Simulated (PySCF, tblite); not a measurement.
# C3H8BNS: geometry, infrared bands and NMR shifts

Aim: predict the infrared bands and NMR shifts of C3H8BNS (`CS/C=C\BN`).

Computed with tblite 0.8.0 and PySCF 2.14.0, with density-fitted response routines of our own, on a single molecule in the gas phase. Atoms count from 0, in the outputs and in this text.

### Step 1. The molecule as given

14 atoms, charge 0, multiplicity 1; geometry from: force field or distance geometry start.

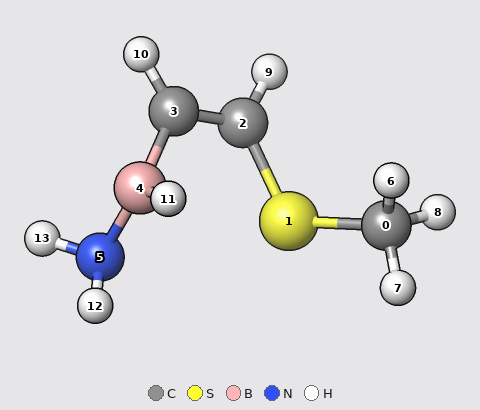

As it starts; carbon grey, sulfur yellow, boron pink, nitrogen blue, hydrogen white, atoms numbered.

### Step 2. Optimising the geometry with GFN2-xTB

Job settings and geometry (Å):

```
{"job": {"kind": "relax", "xc": "GFN2-xTB", "basis": "xTB"}, "charge": 0, "multiplicity": 1}
C     -2.495000    -0.575200     0.258100
S     -0.908500    -0.419400     1.045700
C     -0.158000     1.193800     0.982700
C      0.982600     1.317200     0.308200
B      1.545000    -0.008700    -0.307900
N      2.192600    -1.057200     0.558900
H     -2.566800     0.070700    -0.667300
H     -2.679400    -1.629400    -0.004200
H     -3.346200    -0.290200     0.920500
H     -0.603000     2.081400     1.440500
H      1.515100     2.245900     0.206200
H      1.100800    -0.297100    -1.384600
H      2.284800    -1.918100    -0.014900
H      3.135200    -0.714200     0.916000
```

Started as:

```
$ OMP_NUM_THREADS=1 python probes_run.py task.json out
```

One launch serves the whole session: the jobs run in the order shown.

The program printed:

```text
step      E/eV     max force
  0    -485.34374    3.209
  1    -485.71956    2.272
  2    -485.92735    1.327
  3    -486.00560    0.891
  4    -486.13427    1.053
  5    -486.18938    1.023
  6    -486.25999    0.883
  7    -486.30012    0.517
  8    -486.32607    0.484
  9    -486.35107    0.497
 10    -486.36957    0.390
 11    -486.38712    0.372
 12    -486.40147    0.377
 13    -486.42325    0.446
 14    -486.44151    0.429
 15    -486.45574    0.301
 16    -486.46339    0.288
 17    -486.46924    0.205
 18    -486.47465    0.252
 19    -486.48084    0.237
 20    -486.48739    0.215
 21    -486.49377    0.213
 22    -486.49916    0.222
 23    -486.50484    0.348
 24    -486.51151    0.356
 25    -486.51978    0.241
 26    -486.52657    0.229
 27    -486.53295    0.221
 28    -486.53999    0.268
 29    -486.54824    0.261
 30    -486.55472    0.241
 31    -486.55811    0.123
 32    -486.55971    0.111
 33    -486.56123    0.089
 34    -486.56289    0.123
 35    -486.56423    0.098
 36    -486.56535    0.105
 37    -486.56626    0.075
 38    -486.56698    0.067
 39    -486.56751    0.068
 40    -486.56802    0.072
 41    -486.56864    0.069
 42    -486.56943    0.086
 43    -486.57042    0.110
 44    -486.57144    0.123
 45    -486.57231    0.093
 46    -486.57298    0.067
 47    -486.57358    0.063
 48    -486.57428    0.103
 49    -486.57517    0.122
 50    -486.57634    0.100
 51    -486.57793    0.134
 52    -486.58011    0.150
 53    -486.58258    0.162
 54    -486.58473    0.166
 55    -486.58625    0.101
 56    -486.58689    0.092
 57    -486.58779    0.140
 58    -486.58886    0.106
 59    -486.59219    0.114
 60    -486.59331    0.120
 61    -486.59615    0.147
 62    -486.59935    0.136
 63    -486.60252    0.157
 64    -486.57943    0.694
 65    -486.60629    0.133
 66    -486.60835    0.122
 67    -486.61388    0.209
 68    -486.61554    0.095
 69    -486.61677    0.083
 70    -486.61800    0.069
 71    -486.61886    0.077
 72    -486.61979    0.108
 73    -486.62045    0.096
 74    -486.62113    0.078
 75    -486.62174    0.083
 76    -486.62273    0.083
 77    -486.62374    0.088
 78    -486.62460    0.066
 79    -486.62524    0.079
 80    -486.62598    0.095
 81    -486.62705    0.116
 82    -486.62897    0.131
 83    -486.63132    0.149
 84    -486.63338    0.126
 85    -486.63468    0.109
 86    -486.63509    0.179
 87    -486.63686    0.098
 88    -486.63796    0.116
 89    -486.63934    0.097
 90    -486.64091    0.106
 91    -486.64192    0.186
 92    -486.64281    0.099
 93    -486.64361    0.057
 94    -486.64424    0.041
 95    -486.64446    0.072
 96    -486.64488    0.084
 97    -486.64534    0.082
 98    -486.64677    0.051
 99    -486.64819    0.089
100    -486.64984    0.089
101    -486.65084    0.204
102    -486.65379    0.180
103    -486.65667    0.145
104    -486.65631    0.320
105    -486.66324    0.228
106    -486.66725    0.189
107    -486.67438    0.321
108    -486.68472    0.252
109    -486.70536    0.371
110    -486.71486    0.491
111    -486.72234    0.225
112    -486.72442    0.320
113    -486.72773    0.258
114    -486.73044    0.190
115    -486.73277    0.143
116    -486.73581    0.127
117    -486.73747    0.127
118    -486.74026    0.113
119    -486.74292    0.127
120    -486.74476    0.130
121    -486.74608    0.139
122    -486.74755    0.111
123    -486.74947    0.123
124    -486.75117    0.127
125    -486.75299    0.114
126    -486.75454    0.124
127    -486.75599    0.139
128    -486.75694    0.147
129    -486.75789    0.101
130    -486.75874    0.093
131    -486.75957    0.079
132    -486.76055    0.073
133    -486.76139    0.054
134    -486.76182    0.053
135    -486.76213    0.060
136    -486.76247    0.061
137    -486.76280    0.067
138    -486.76317    0.061
139    -486.76350    0.071
140    -486.76374    0.051
141    -486.76392    0.042
142    -486.76417    0.047
143    -486.76451    0.050
144    -486.76499    0.053
145    -486.76553    0.056
146    -486.76614    0.050
147    -486.76637    0.139
148    -486.76704    0.046
149    -486.76736    0.047
150    -486.76758    0.053
151    -486.76767    0.045
152    -486.76780    0.035
153    -486.76798    0.026
154    -486.76808    0.022
155    -486.76813    0.026
156    -486.76818    0.013
157    -486.76820    0.013
158    -486.76823    0.012
159    -486.76824    0.015
160    -486.76826    0.017
161    -486.76830    0.015
162    -486.76833    0.014
163    -486.76836    0.016
164    -486.76840    0.015
165    -486.76842    0.028
166    -486.76846    0.013
167    -486.76848    0.008
```

Step by step: (not every step is listed)

| step | energy from step 0 (eV) | largest force (eV/Å) |
| --- | --- | --- |
| 0 | 0.0000 | 3.2093 |
| 1 | -0.3758 | 2.2719 |
| 2 | -0.5836 | 1.3275 |
| 3 | -0.6619 | 0.8911 |
| 4 | -0.7905 | 1.0529 |
| 5 | -0.8456 | 1.0230 |
| 6 | -0.9162 | 0.8835 |
| 7 | -0.9564 | 0.5167 |
| 8 | -0.9823 | 0.4843 |
| 23 | -1.1611 | 0.3476 |
| 38 | -1.2232 | 0.0666 |
| 53 | -1.2388 | 0.1621 |
| 68 | -1.2718 | 0.0950 |
| 83 | -1.2876 | 0.1488 |
| 98 | -1.3030 | 0.0505 |
| 113 | -1.3840 | 0.2579 |
| 128 | -1.4132 | 0.1470 |
| 143 | -1.4208 | 0.0498 |
| 158 | -1.4245 | 0.0124 |
| 162 | -1.4246 | 0.0140 |
| 163 | -1.4246 | 0.0158 |
| 164 | -1.4247 | 0.0150 |
| 165 | -1.4247 | 0.0276 |
| 166 | -1.4247 | 0.0128 |
| 167 | -1.4247 | 0.0085 |

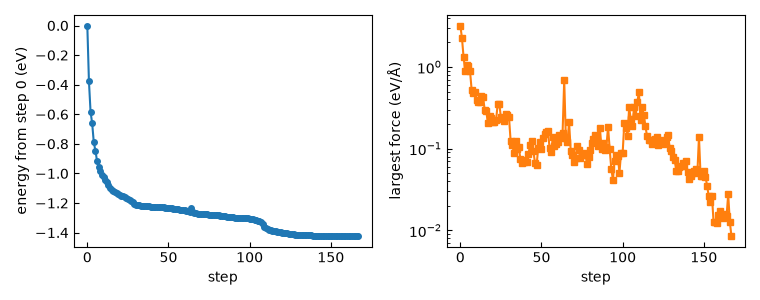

Energy and force, step by step.

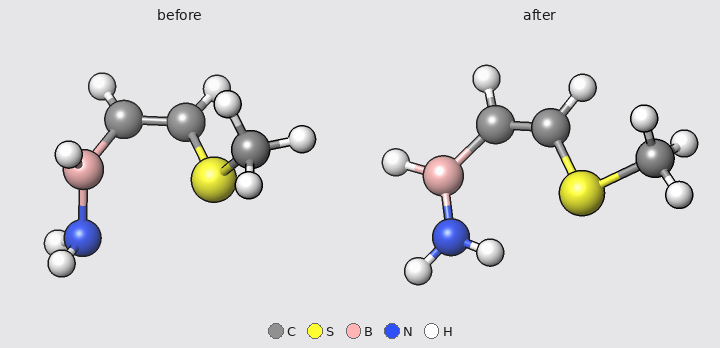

Before and after, at one scale.

Close pairs (by a distance rule), those that changed most:

| bond | before (Å) | after (Å) | change (Å) |
| --- | --- | --- | --- |
| B4–N5 | 1.507 | 1.382 | -0.125 |
| N5–H13 | 1.065 | 1.006 | -0.058 |
| C0–H6 | 1.131 | 1.086 | -0.044 |
| C0–S1 | 1.778 | 1.819 | +0.041 |
| N5–H12 | 1.039 | 1.006 | -0.033 |
| C0–H8 | 1.116 | 1.087 | -0.029 |
| B4–H11 | 1.200 | 1.175 | -0.025 |
| S1–C2 | 1.780 | 1.758 | -0.022 |

The end geometry stands in the next job.

### Step 3. Harmonic vibrations with GFN2-xTB

Job settings and geometry (Å):

```
{"job": {"kind": "ir", "xc": "GFN2-xTB", "basis": "xTB"}, "charge": 0, "multiplicity": 1}
C     -2.682115    -0.440577     0.824406
S     -0.914826    -0.812780     0.606769
C     -0.318675     0.797689     0.229186
C      0.936414     1.145523    -0.063000
B      2.223438     0.271450    -0.162189
N      2.220606    -1.071625     0.161752
H     -3.086792    -0.038553    -0.100291
H     -3.171683    -1.378123     1.066351
H     -2.808352     0.264448     1.641446
H     -1.123058     1.521371     0.256026
H      1.058278     2.205388    -0.266560
H      3.230331     0.760657    -0.519274
H      3.033745    -1.660502     0.105845
H      1.402013    -1.564840     0.477392
```

The program printed:

```text
mode    cm-1     km/mol
  1      28.0      2.19
  2      50.0     10.72
  3     137.7      0.43
  4     146.4      1.56
  5     226.2      1.00
  6     303.8      2.21
  7     321.7      2.33
  8     548.2      0.03
  9     605.4      2.52
 10     614.0    186.84
 11     704.6     22.36
 12     715.2     20.45
 13     729.5      8.19
 14     822.7     56.94
 15     843.7     25.06
 16     919.5      2.78
 17     921.3     22.29
 18     939.7      1.19
 19     956.7     18.21
 20    1094.5     68.79
 21    1220.1      7.96
 22    1315.4      9.52
 23    1320.0     10.83
 24    1375.3    126.13
 25    1449.5      9.39
 26    1454.5      5.45
 27    1539.0    104.33
 28    1604.8    170.82
 29    2594.4    230.36
 30    3007.9     38.24
 31    3023.6      4.46
 32    3029.1     50.89
 33    3029.4     11.39
 34    3063.7      6.58
 35    3485.3      2.33
 36    3523.7      3.11
```

Which atoms move in the most intense modes:

| cm⁻¹ | km/mol | atoms |
| --- | --- | --- |
| 614 | 186.8 | H13 38 %, H12 32 %, N5 22 % |
| 823 | 56.9 | H11 55 %, B4 21 %, H13 11 % |
| 1094 | 68.8 | H11 54 %, B4 17 %, N5 15 % |
| 1375 | 126.1 | B4 57 %, N5 13 %, H12 11 % |
| 1539 | 104.3 | H13 38 %, H12 35 %, N5 19 % |
| 1605 | 170.8 | C3 53 %, C2 43 % |
| 2594 | 230.4 | H11 92 % |
| 3029 | 50.9 | H9 71 %, H10 17 % |

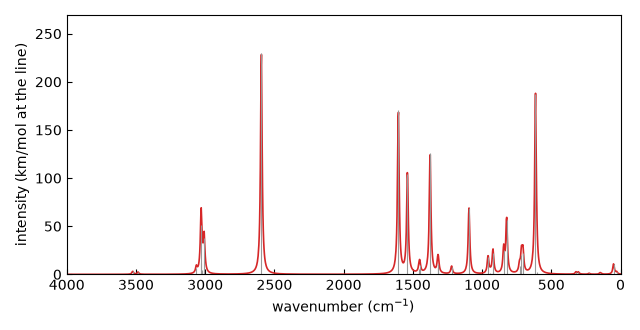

The infrared spectrum from these modes, unscaled. Lines are broadened to a width of 14 cm⁻¹ (Lorentzian).

### Step 4. Shielding tensors: PBE0/pcSseg-1

Settings changed since step 3:

```diff
@@ -1,2 +1,2 @@
-{"job": {"kind": "ir", "xc": "GFN2-xTB", "basis": "xTB"}, "charge": 0, "multiplicity": 1}
+{"job": {"kind": "nmr", "xc": "PBE0", "basis": "pcSseg-1"}, "charge": 0, "multiplicity": 1}
 C     -2.682115    -0.440577     0.824406
```

With the program's defaults for keys left out, this is: GIAO PBE0/pcSseg-1 NMR shielding, non-relativistic, gas phase.

The program printed:

```text
coarse grid: 11992 points
cycle   1  E = -596.4305385903  dE =  5.866e-01  |g| = 4.685e-01  |ddm| = 3.299e+00
cycle   2  E = -596.3874722698  dE =  4.307e-02  |g| = 6.237e-01  |ddm| = 9.986e-01
cycle   3  E = -596.4869763354  dE = -9.950e-02  |g| = 1.048e-01  |ddm| = 6.460e-01
cycle   4  E = -596.4896953778  dE = -2.719e-03  |g| = 3.380e-02  |ddm| = 1.123e-01
cycle   5  E = -596.4899465171  dE = -2.511e-04  |g| = 1.250e-02  |ddm| = 3.587e-02
cycle   6  E = -596.4899840908  dE = -3.757e-05  |g| = 2.276e-03  |ddm| = 1.230e-02
cycle   7  E = -596.4899851859  dE = -1.095e-06  |g| = 8.285e-04  |ddm| = 2.281e-03
final grid: 110552 points
cycle   8  E = -596.5238865518  dE = -2.504e-05  |g| = 9.774e-03  |ddm| = 2.856e-02
cycle   9  E = -596.5238719416  dE =  1.461e-05  |g| = 1.243e-02  |ddm| = 1.883e-02
cycle  10  E = -596.5239100824  dE = -3.814e-05  |g| = 7.055e-04  |ddm| = 1.142e-02
cycle  11  E = -596.5239102125  dE = -1.300e-07  |g| = 2.369e-04  |ddm| = 1.022e-03
cycle  12  E = -596.5239102245  dE = -1.204e-08  |g| = 1.022e-04  |ddm| = 3.097e-04
cycle  13  E = -596.5239102272  dE = -2.706e-09  |g| = 2.685e-05  |ddm| = 1.123e-04
cycle  14  E = -596.5239102274  dE = -1.626e-10  |g| = 8.790e-06  |ddm| = 2.483e-05
converged SCF energy = -596.5239102274

GIAO shielding tensors (ppm)
atom      isotropic    diamagn.    paramagn.     s11        s22        s33       span
  0 C      163.687     250.947     -87.260    140.822    162.539    187.698     46.876
  1 S      467.415    1059.644    -592.228    278.714    447.859    675.673    396.959
  2 C       31.252     261.587    -230.336    -69.734     45.971    117.519    187.252
  3 C       57.023     254.146    -197.123    -55.673     53.772    172.972    228.645
  4 B       68.399     193.766    -125.367     36.622     51.044    117.532     80.910
  5 N      150.109     318.472    -168.362     56.385    178.211    215.732    159.347
  6 H       29.251      30.301      -1.051     24.216     27.380     36.156     11.940
  7 H       29.661      29.021       0.640     24.796     26.886     37.300     12.504
  8 H       29.233      29.707      -0.474     24.212     27.367     36.120     11.908
  9 H       25.100      33.859      -8.759     21.676     23.349     30.274      8.598
 10 H       25.425      31.033      -5.607     22.887     24.104     29.286      6.399
 11 H       26.918      29.245      -2.328     25.502     26.918     28.334      2.833
 12 H       27.257      28.662      -1.405     22.656     24.695     34.421     11.765
 13 H       27.103      33.723      -6.620     19.822     27.544     33.942     14.120
```

Run time: 30 s. Hardware: 1 thread of Arm Neoverse N1, shared host; peak memory 0.71 GiB.

The references, computed at this level on geometries of the same kind, shield at (ppm): ¹H TMS 31.72, ¹³C TMS 186.9, ¹⁵N NH3 267.7, ¹¹B BF3·OEt2 100.1, ³³S CS2 504. Their shielding less the atom's gives the shift. The references are single molecules in the gas phase, so shifts against H2O, NH3, PH3, H3PO4 or CFCl3 are not on the usual liquid scales and can be off by tens of ppm. Atoms listed in one row are averaged.

| atoms | environment | σ (ppm) | δ (ppm) | δ scaled to CDCl3 |
| --- | --- | --- | --- | --- |
| C2 | alkene CH | 31.3 | 155.7 | 145.6 |
| C3 | alkene CH | 57.0 | 129.9 | 124.9 |
| C0 | methyl carbon bonded to S | 163.7 | 23.2 | 16.4 |
| H9 | hydrogen on an alkene CH | 25.10 | 6.62 | 6.34 |
| H10 | hydrogen on an alkene CH | 25.43 | 6.29 | 6.04 |
| H11 | hydrogen on a boron bonded to C, N | 26.92 | 4.80 | – |
| H12, H13 | hydrogen on a nitrogen bonded to B | 27.18 | 4.54 | – |
| H6, H7, H8 | hydrogen on a methyl carbon bonded to S | 29.38 | 2.34 | 2.31 |
| S1 | sulfide sulfur | 467 | 36 | – |
| B4 | boron bonded to C, N, H | 68.4 | 31.7 | – |
| N5 | nitrogen bonded to B, 2 H | 150.1 | 117.6 | – |

The scaled column applies a straight-line fit of computed shieldings to shifts measured in CDCl3, with any fitted terms for Cl, Br or S neighbours (root-mean-square error 0.16 ppm for H, 1.9 ppm for C).

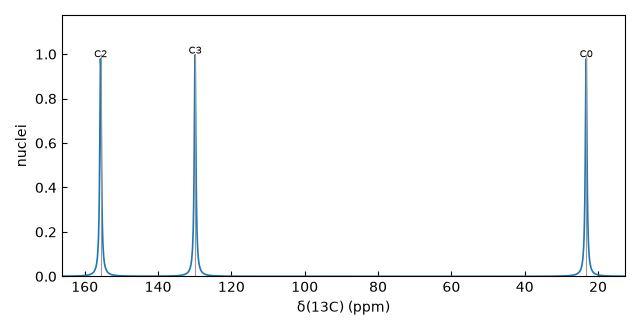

¹³C lines at the computed shifts, without couplings. Lines are broadened to a width of 0.53 ppm (Lorentzian).

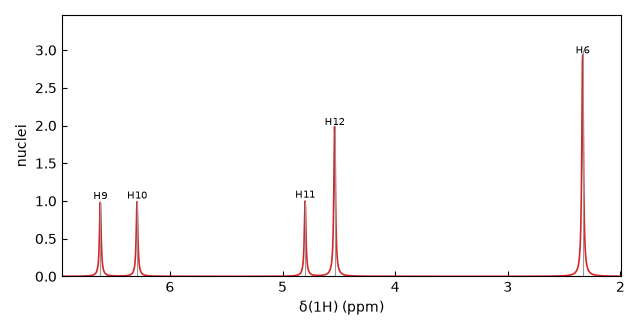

¹H lines at the computed shifts, without couplings. Lines are broadened to a width of 0.02 ppm (Lorentzian).

The run also stored atomic charges by several schemes (e):

| atoms | Mulliken | IAO | Hirshfeld | ESP fit |
| --- | --- | --- | --- | --- |
| C0 | -0.38 | -0.50 | -0.11 | -0.49 |
| S1 | -0.02 | 0.15 | 0.04 | -0.10 |
| C2 | -0.24 | -0.23 | -0.06 | -0.01 |
| C3 | -0.32 | -0.31 | -0.14 | -0.48 |
| B4 | 0.33 | 0.09 | 0.11 | 0.50 |
| N5 | -0.43 | -0.52 | -0.23 | -0.89 |

IAO charges:

C0 -0.50; S1 0.15; C2 -0.23; C3 -0.31; B4 0.09; N5 -0.52; H6 0.16; H7 0.17; H8 0.16; H9 0.15; H10 0.16; H11 -0.01; H12 0.27; H13 0.26

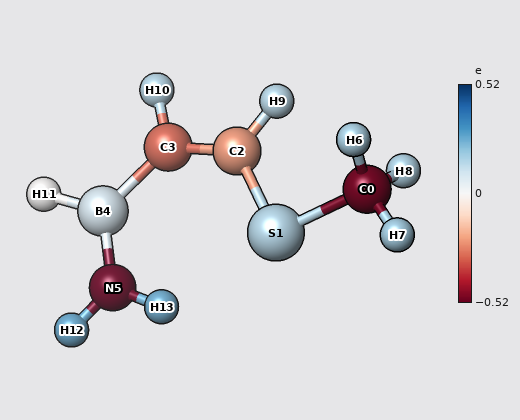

IAO charges, as colours on the atoms.

Mayer bond orders: C0–S1 1.00, S1–C2 1.03, C2–C3 1.87, C3–B4 0.98, B4–N5 1.39.

### Step 5. What came out

```
                                                              quantity                             value
                             strongest single infrared mode (GFN2-xTB)             2594 cm⁻¹, 230 km/mol
                                          zero-point energy (GFN2-xTB)                     68.1 kcal/mol
                                ¹³C shifts against TMS (PBE0/pcSseg-1)            155.7, 129.9, 23.2 ppm
¹H shifts against TMS (PBE0/pcSseg-1, means over atoms taken as alike)  6.62, 6.29, 4.80, 4.54, 2.34 ppm
                                ³³S shifts against CS2 (PBE0/pcSseg-1)                            36 ppm
                           ¹¹B shifts against BF3·OEt2 (PBE0/pcSseg-1)                          31.7 ppm
                                ¹⁵N shifts against NH3 (PBE0/pcSseg-1)                         117.6 ppm
```

**Reading.** Over 167 steps the energy fell by 1.425 eV; of the close pairs, B4–N5 changed most, 1.507 to 1.382 Å. All 36 modes are real, so the xTB geometry is a minimum. The strongest single mode, at 2594 cm⁻¹, moves mainly H11. Unscaled tight-binding wavenumbers are off by several per cent, some by more. Its intensities can rank the bands wrongly. At PBE0/pcSseg-1: The largest span, 397 ppm, is at S1, where the paramagnetic term is -592 ppm.
